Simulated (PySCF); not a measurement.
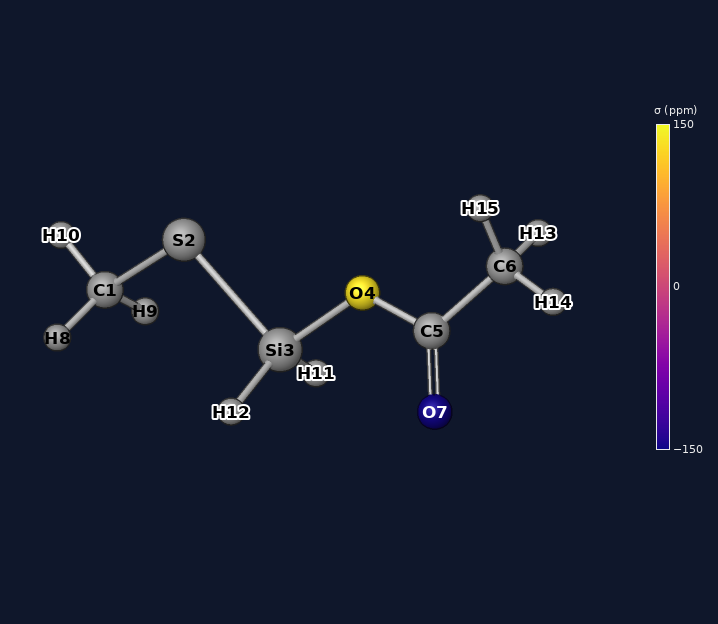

Atoms are coloured by their isotropic NMR shieldings (O only, the others grey). Geometry: a frame of a GFN2-xTB molecular-dynamics simulation, not a minimum. Level of theory: GIAO PBE0/pcSseg-1 NMR shielding, non-relativistic, gas phase (PySCF 2.14.0).

Give the isotropic NMR shieldings of the O atoms atom by atom.

```
atom  σ (ppm)
  O4    133.6
  O7   −147.0
```

The PBE0/pcSseg-1 NMR shielding run behind this (15 atoms in its input) took 65 s on one thread (processor not recorded).
